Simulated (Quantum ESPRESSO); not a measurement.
**Single-point calculation, with input and output: NiO (part 1 of 3)**

- system: NiO (P6₃mc, 4 atoms in the cell)
- method: Kohn-Sham DFT of a periodic cell, PBEsol, DFT+U, GBRV 1.5 PBEsol, no spin polarisation (Quantum ESPRESSO 7.5)

The structure was built on a prototype by a generator; it need not be a known phase.

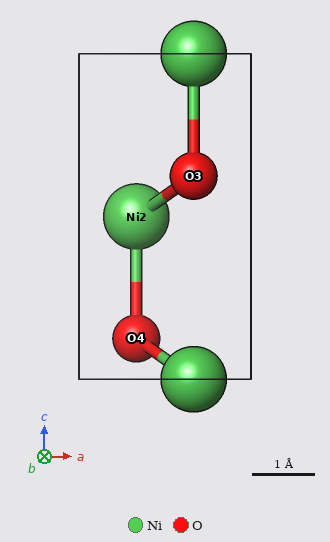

Figure 1. The structure as given in the input (ball-and-stick view of the cell of the calculation, along the b axis; atoms are numbered from 1 in the order of the input).

### The input
```
&CONTROL
  calculation = 'scf'
  prefix = 'pwscf'
  outdir = './tmp'
  pseudo_dir = './pseudo'
  tprnfor = .true.
  disk_io = 'nowf'
/
&SYSTEM
  ibrav = 0
  nat = 4
  ntyp = 2
  ecutwfc = 45
  ecutrho = 360
  nbnd = 36
  occupations = 'smearing'
  smearing = 'gaussian'
  degauss = 0.00367493
  nosym = .true.
/
&ELECTRONS
  conv_thr = 1d-06
  electron_maxstep = 100
  mixing_beta = 0.3
  mixing_ndim = 12
  startingpot = 'file'
  mixing_fixed_ns = 5
/
ATOMIC_SPECIES
Ni    58.6934 ni_pbesol_v1.4.uspp.F.UPF
O     15.9990 o_pbesol_v1.2.uspp.F.UPF
CELL_PARAMETERS angstrom
   3.2262774900    0.0000000000    0.0000000000
  -1.6131387500    2.7940382700    0.0000000000
   0.0000000000    0.0000000000    5.2838976400
ATOMIC_POSITIONS crystal
Ni     0.6666666667    0.3333333333    0.0000000000
Ni     0.3333333333    0.6666666667    0.5000000000
O      0.6666666667    0.3333333333    0.6252000000
O      0.3333333333    0.6666666667    0.1252000000
K_POINTS automatic
5 5 3 0 0 0
HUBBARD {ortho-atomic}
U Ni-3d 2.0
```

### File start.in
```
&CONTROL
  calculation = 'scf'
  prefix = 'pwscf'
  outdir = './tmp'
  pseudo_dir = './pseudo'
  disk_io = 'nowf'
/
&SYSTEM
  ibrav = 0
  nat = 4
  ntyp = 2
  ecutwfc = 45
  ecutrho = 360
  nbnd = 36
  occupations = 'smearing'
  smearing = 'gaussian'
  degauss = 0.00367493
  nosym = .true.
/
&ELECTRONS
  conv_thr = 1d-06
  electron_maxstep = 1
  mixing_beta = 0.3
  mixing_ndim = 12
  scf_must_converge = .false.
/
ATOMIC_SPECIES
Ni    58.6934 ni_pbesol_v1.4.uspp.F.UPF
O     15.9990 o_pbesol_v1.2.uspp.F.UPF
CELL_PARAMETERS angstrom
   3.2262774900    0.0000000000    0.0000000000
  -1.6131387500    2.7940382700    0.0000000000
   0.0000000000    0.0000000000    5.2838976400
ATOMIC_POSITIONS crystal
Ni     0.6666666667    0.3333333333    0.0000000000
Ni     0.3333333333    0.6666666667    0.5000000000
O      0.6666666667    0.3333333333    0.6252000000
O      0.3333333333    0.6666666667    0.1252000000
K_POINTS automatic
5 5 3 0 0 0
HUBBARD {ortho-atomic}
U Ni-3d 2.0
```

Launch command:
```bash
OMP_NUM_THREADS=1 pw.x -in start.in > start.out
cp occup.txt tmp/pwscf.save/occup.txt
OMP_NUM_THREADS=1 pw.x -in pw.in > pw.out
```

### Log
```
This program is part of the open-source Quantum ESPRESSO suite
     for quantum simulation of materials; please cite
         "P. Giannozzi et al., J. Phys.:Condens. Matter 21 395502 (2009);
         "P. Giannozzi et al., J. Phys.:Condens. Matter 29 465901 (2017);
         "P. Giannozzi et al., J. Chem. Phys. 152 154105 (2020);
          URL
     in publications or presentations arising from this work. More details at

     G-vector sticks info
     --------------------
     sticks:   dense  smooth     PW     G-vecs:    dense   smooth      PW
     Sum         925     463    151                37153    13093    2335

     Using Slab Decomposition

     bravais-lattice index     =            0
     lattice parameter (alat)  =       6.0968  a.u.
     unit-cell volume          =     321.4290 (a.u.)^3
     number of atoms/cell      =            4
     number of atomic types    =            2
     number of electrons       =        48.00
     number of Kohn-Sham states=           36
     kinetic-energy cutoff     =      45.0000  Ry
     charge density cutoff     =     360.0000  Ry
     scf convergence threshold =      1.0E-06
     mixing beta               =       0.3000
     number of iterations used =           12  plain     mixing
     Exchange-correlation= SLA  PW   PSX  PSC
                           (   1   4  10   8   0   0   0)
     Hubbard projectors: ortho-atomic
     Hubbard parameters of DFT+U (Dudarev formulation) in eV:
     U(Ni-3d) =  2.0000

     Internal variables: lda_plus_u =T, lda_plus_u_kind = 0

     Internal variables: orbital_resolved =F, hub_pot_fix =F, apply_U = F

     celldm(1)=   6.096781  celldm(2)=   0.000000  celldm(3)=   0.000000
     celldm(4)=   0.000000  celldm(5)=   0.000000  celldm(6)=   0.000000

     crystal axes: (cart. coord. in units of alat)
               a(1) = (   1.000000   0.000000   0.000000 )
               a(2) = (  -0.500000   0.866025   0.000000 )
               a(3) = (   0.000000   0.000000   1.637769 )

     reciprocal axes: (cart. coord. in units 2 pi/alat)
               b(1) = (  1.000000  0.577350 -0.000000 )
               b(2) = (  0.000000  1.154701  0.000000 )
               b(3) = (  0.000000 -0.000000  0.610587 )

     PseudoPot. # 1 for Ni read from file:
     ni_pbesol_v1.4.uspp.F.UPF
     Pseudo is Ultrasoft + core correction, Zval = 18.0
     Generated by new atomic code, or converted to UPF format
     Using radial grid of  865 points,  6 beta functions with:
                l(1) =   0
                l(2) =   0
                l(3) =   1
                l(4) =   1
                l(5) =   2
                l(6) =   2
     Q(r) pseudized with 10 coefficients,  rinner =    0.980   0.980   0.980
                                                       0.980   0.980

     PseudoPot. # 2 for O  read from file:
     o_pbesol_v1.2.uspp.F.UPF
     Pseudo is Ultrasoft + core correction, Zval =  6.0
     Generated by new atomic code, or converted to UPF format
     Using radial grid of  737 points,  5 beta functions with:
                l(1) =   0
                l(2) =   0
                l(3) =   1
                l(4) =   1
                l(5) =   2
     Q(r) pseudized with  8 coefficients,  rinner =    0.900   0.900   0.900
                                                       0.900   0.900

     atomic species   valence    mass     pseudopotential
     Ni               18.00    58.69340     Ni( 1.00)
     O                 6.00    15.99900     O ( 1.00)

     No symmetry found

   Cartesian axes

     site n.     atom                  positions (alat units)
         1        Ni     tau(   1) = (   0.5000000   0.2886751   0.0000000  )
         2        Ni     tau(   2) = (  -0.0000000   0.5773503   0.8188846  )
         3        O      tau(   3) = (   0.5000000   0.2886751   1.0239333  )
         4        O      tau(   4) = (  -0.0000000   0.5773503   0.2050487  )

     number of k points=    38  Gaussian smearing, width (Ry)=  0.0037
                       cart. coord. in units 2pi/alat
        k(    1) = (   0.0000000   0.0000000   0.0000000), wk =   0.0266667
        k(    2) = (   0.0000000   0.0000000   0.2035289), wk =   0.0533333
        k(    3) = (   0.0000000   0.2309401   0.0000000), wk =   0.0533333
        k(    4) = (   0.0000000   0.2309401   0.2035289), wk =   0.0533333
        k(    5) = (   0.0000000   0.2309401  -0.2035289), wk =   0.0533333
        k(    6) = (   0.0000000   0.4618802   0.0000000), wk =   0.0533333
        k(    7) = (   0.0000000   0.4618802   0.2035289), wk =   0.0533333
        k(    8) = (   0.0000000   0.4618802  -0.2035289), wk =   0.0533333
        k(    9) = (   0.2000000   0.1154701   0.0000000), wk =   0.0533333
        k(   10) = (   0.2000000   0.1154701   0.2035289), wk =   0.0533333
        k(   11) = (   0.2000000   0.1154701  -0.2035289), wk =   0.0533333
        k(   12) = (   0.2000000   0.3464102   0.0000000), wk =   0.0533333
        k(   13) = (   0.2000000   0.3464102   0.2035289), wk =   0.0533333
        k(   14) = (   0.2000000   0.3464102  -0.2035289), wk =   0.0533333
        k(   15) = (   0.2000000   0.5773503   0.0000000), wk =   0.0533333
        k(   16) = (   0.2000000   0.5773503   0.2035289), wk =   0.0533333
        k(   17) = (   0.2000000   0.5773503  -0.2035289), wk =   0.0533333
        k(   18) = (   0.2000000  -0.3464102   0.0000000), wk =   0.0533333
        k(   19) = (   0.2000000  -0.3464102   0.2035289), wk =   0.0533333
        k(   20) = (   0.2000000  -0.3464102  -0.2035289), wk =   0.0533333
        k(   21) = (   0.2000000  -0.1154701   0.0000000), wk =   0.0533333
        k(   22) = (   0.2000000  -0.1154701   0.2035289), wk =   0.0533333
        k(   23) = (   0.2000000  -0.1154701  -0.2035289), wk =   0.0533333
        k(   24) = (   0.4000000   0.2309401   0.0000000), wk =   0.0533333
        k(   25) = (   0.4000000   0.2309401   0.2035289), wk =   0.0533333
        k(   26) = (   0.4000000   0.2309401  -0.2035289), wk =   0.0533333
        k(   27) = (   0.4000000   0.4618802   0.0000000), wk =   0.0533333
        k(   28) = (   0.4000000   0.4618802   0.2035289), wk =   0.0533333
        k(   29) = (   0.4000000   0.4618802  -0.2035289), wk =   0.0533333
        k(   30) = (   0.4000000   0.6928203   0.0000000), wk =   0.0533333
        k(   31) = (   0.4000000   0.6928203   0.2035289), wk =   0.0533333
        k(   32) = (   0.4000000   0.6928203  -0.2035289), wk =   0.0533333
        k(   33) = (   0.4000000  -0.2309401   0.0000000), wk =   0.0533333
        k(   34) = (   0.4000000  -0.2309401   0.2035289), wk =   0.0533333
        k(   35) = (   0.4000000  -0.2309401  -0.2035289), wk =   0.0533333
        k(   36) = (   0.4000000   0.0000000   0.0000000), wk =   0.0533333
        k(   37) = (   0.4000000   0.0000000   0.2035289), wk =   0.0533333
        k(   38) = (   0.4000000   0.0000000  -0.2035289), wk =   0.0533333

     Dense  grid:    37153 G-vectors     FFT dimensions: (  40,  40,  64)

     Smooth grid:    13093 G-vectors     FFT dimensions: (  27,  27,  45)

     Check: negative core charge=   -0.000005

     The initial density is read from file :
     ./tmp/pwscf.save/charge-density

     Number of Hubbard iterations with fixed ns =  5

     STARTING HUBBARD OCCUPATIONS:

     =================== HUBBARD OCCUPATIONS ===================
     ------------------------ ATOM    1 ------------------------
     Tr[ns(  1)] =   8.00000
     eigenvalues:
       0.000  1.000  1.000  1.000  1.000
     eigenvectors (columns):
      -0.082 -0.450  0.850  0.206 -0.162
       0.312 -0.466 -0.294  0.648  0.423
      -0.567 -0.599 -0.417 -0.107 -0.367
       0.758 -0.307 -0.098 -0.328 -0.462
       0.005  0.356 -0.095  0.646 -0.668
     occupation matrix ns (before diag.):
       0.993  0.026 -0.047  0.062  0.000
       0.026  0.902  0.177 -0.237 -0.001
      -0.047  0.177  0.679  0.429  0.003
       0.062 -0.237  0.429  0.426 -0.003
       0.000 -0.001  0.003 -0.003  1.000
     ------------------------ ATOM    2 ------------------------
     Tr[ns(  2)] =   8.00000
     eigenvalues:
       0.000  1.000  1.000  1.000  1.000
     eigenvectors (columns):
       0.144  0.050  0.839 -0.147 -0.501
      -0.256 -0.521 -0.145  0.590 -0.543
      -0.611 -0.550  0.212 -0.460  0.260
      -0.720  0.624  0.134  0.272  0.001
       0.148 -0.185  0.460  0.587  0.623
     occupation matrix ns (before diag.):
       0.979  0.037  0.088  0.104 -0.021
       0.037  0.935 -0.156 -0.184  0.038
       0.088 -0.156  0.627 -0.440  0.091
       0.104 -0.184 -0.440  0.481  0.107
      -0.021  0.038  0.091  0.107  0.978

     Number of occupied Hubbard levels =   16.0000

     Atomic wfc used for Hubbard projectors are orthogonalized

     Starting wfcs are   34 randomized atomic wfcs +    2 random wfcs

     Self-consistent Calculation

     iteration #  1     ecut=    45.00 Ry     beta= 0.30
     Davidson diagonalization with overlap
     c_bands:  1 eigenvalues not converged
     ethr =  1.00E-05,  avg # of iterations = 13.3

     =================== HUBBARD OCCUPATIONS ===================
     ------------------------ ATOM    1 ------------------------
     Tr[ns(  1)] =   8.53762
     eigenvalues:
       0.850  0.851  0.854  0.857  0.857
     eigenvectors (columns):
       0.023 -0.000  0.078 -0.002 -0.997
      -0.811  0.160  0.137 -0.545 -0.007
       0.307  0.817  0.476 -0.097  0.045
      -0.127  0.544 -0.814  0.147 -0.067
      -0.481  0.107  0.293  0.820  0.010
     occupation matrix ns (before diag.):
       0.857  0.000 -0.000  0.000  0.000
       0.000  0.852  0.001 -0.001 -0.003
      -0.000  0.001  0.851 -0.001  0.000
       0.000 -0.001 -0.001  0.853 -0.000
       0.000 -0.003  0.000 -0.000  0.855
     ------------------------ ATOM    2 ------------------------
     Tr[ns(  2)] =   8.53764
     eigenvalues:
       0.850  0.851  0.854  0.857  0.857
     eigenvectors (columns):
       0.044  0.000 -0.137  0.001  0.990
      -0.748 -0.290 -0.223  0.554  0.002
      -0.441  0.780  0.436 -0.011  0.080
      -0.062 -0.519  0.844 -0.016  0.119
       0.491  0.193  0.171  0.832  0.001
     occupation matrix ns (before diag.):
       0.857  0.000  0.000  0.000 -0.000
       0.000  0.852 -0.001 -0.001  0.003
       0.000 -0.001  0.851  0.001  0.000
       0.000 -0.001  0.001  0.853  0.000
      -0.000  0.003  0.000  0.000  0.855

     Number of occupied Hubbard levels =   17.0753

     RESET ns to initial values (iter <= mixing_fixed_ns)

     total energy              =    -746.79383368 Ry
     estimated scf accuracy    <     292.67558556 Ry

     iteration #  2     ecut=    45.00 Ry     beta= 0.30
     Davidson diagonalization with overlap
     ethr =  1.00E-02,  avg # of iterations =  3.9

     RESET ns to initial values (iter <= mixing_fixed_ns)

     total energy              =    -735.94568668 Ry
     estimated scf accuracy    <      50.26957545 Ry

     iteration #  3     ecut=    45.00 Ry     beta= 0.30
     Davidson diagonalization with overlap
     ethr =  1.00E-02,  avg # of iterations =  3.0

     RESET ns to initial values (iter <= mixing_fixed_ns)

     total energy              =    -735.04453955 Ry
     estimated scf accuracy    <      39.42425546 Ry

     iteration #  4     ecut=    45.00 Ry     beta= 0.30
     Davidson diagonalization with overlap
     ethr =  1.00E-02,  avg # of iterations =  3.0

     RESET ns to initial values (iter <= mixing_fixed_ns)

     total energy              =    -752.76721869 Ry
     estimated scf accuracy    <      27.76888958 Ry

     iteration #  5     ecut=    45.00 Ry     beta= 0.30
     Davidson diagonalization with overlap
     ethr =  1.00E-02,  avg # of iterations =  2.1

     RESET ns to initial values (iter <= mixing_fixed_ns)

     total energy              =    -751.62167659 Ry
     estimated scf accuracy    <      15.55296169 Ry

     iteration #  6     ecut=    45.00 Ry     beta= 0.30
     Davidson diagonalization with overlap
     ethr =  1.00E-02,  avg # of iterations =  1.0

     total energy              =    -751.73054185 Ry
     estimated scf accuracy    <       8.91063641 Ry

     iteration #  7     ecut=    45.00 Ry     beta= 0.30
     Davidson diagonalization with overlap
     ethr =  1.00E-02,  avg # of iterations =  1.0

     total energy              =    -751.71326463 Ry
     estimated scf accuracy    <       8.68409816 Ry

     iteration #  8     ecut=    45.00 Ry     beta= 0.30
     Davidson diagonalization with overlap
     ethr =  1.00E-02,  avg # of iterations =  1.0

     total energy              =    -751.40303779 Ry
     estimated scf accuracy    <       8.55154864 Ry
```

Run time: the PBEsol+U single point behind this (4 atoms in its input) took 89 s on one thread of Intel Xeon Platinum 8488C (Sapphire Rapids). The host was shared, so the time is rough.
